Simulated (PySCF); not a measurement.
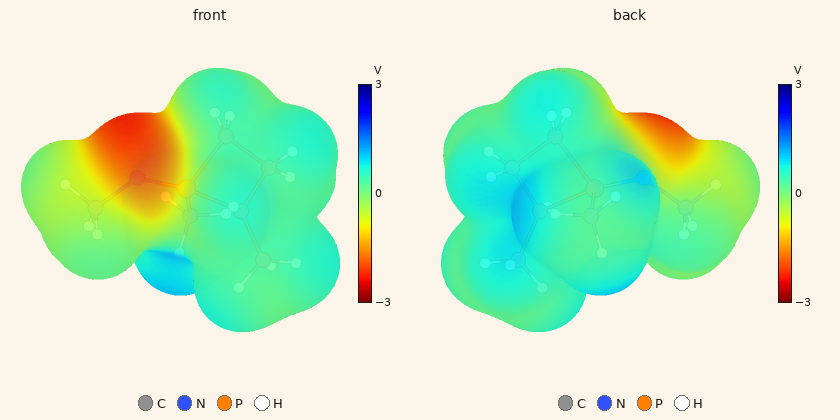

C6H14NP. The electrostatic potential painted on the density surface at 0.002 e/bohr³, seen from the front and from behind; red is negative and blue positive.

Geometry: GFN2-xTB.

All numbers below come from PBE0/pcSseg-1, SCF density, gas phase, non-relativistic in PySCF 2.14.0.

```yaml
atoms:
  - { symbol: C, position_ang: [2.9472, 1.0158, 0.0562] }
  - { symbol: N, position_ang: [1.8413, 0.4956, 0.8279] }
  - { symbol: P, position_ang: [0.5354, -0.1723, 0.3080] }
  - { symbol: C, position_ang: [0.5888, -1.4059, -1.0713] }
  - { symbol: C, position_ang: [-0.4617, -0.9009, 1.6697] }
  - { symbol: C, position_ang: [-1.7645, -0.3664, 1.0431] }
  - { symbol: C, position_ang: [-1.1412, 0.6992, 0.1202] }
  - { symbol: C, position_ang: [-1.8146, 0.9380, -1.2157] }
  - { symbol: H, position_ang: [2.7470, 2.0275, -0.3088] }
  - { symbol: H, position_ang: [3.2185, 0.3898, -0.7993] }
  - { symbol: H, position_ang: [3.8063, 1.0647, 0.7280] }
  - { symbol: H, position_ang: [1.3893, -2.1101, -0.8458] }
  - { symbol: H, position_ang: [-0.3536, -1.9361, -1.1689] }
  - { symbol: H, position_ang: [0.8185, -0.8893, -2.0027] }
  - { symbol: H, position_ang: [-0.2045, -0.3946, 2.5991] }
  - { symbol: H, position_ang: [-0.4111, -1.9769, 1.8239] }
  - { symbol: H, position_ang: [-2.4785, 0.0284, 1.7651] }
  - { symbol: H, position_ang: [-2.2629, -1.1386, 0.4566] }
  - { symbol: H, position_ang: [-1.0481, 1.6452, 0.6660] }
  - { symbol: H, position_ang: [-2.8104, 1.3539, -1.0635] }
  - { symbol: H, position_ang: [-1.2369, 1.6413, -1.8127] }
  - { symbol: H, position_ang: [-1.9148, 0.0110, -1.7761] }
```

> Describe the electrostatic potential map.

The most negative region (about −2.2 V) lies over N2, the most positive (about +1.1 V) over P3 and H13. N2 is a likely acceptor of a hydrogen bond.

> What dipole moment does the calculation give?

Its dipole moment is 2.94 D.

Run time: the PBE0/pcSseg-1 NMR shielding run behind this (22 atoms in its input) needed 3.4 min of wall time on one thread (processor not recorded).
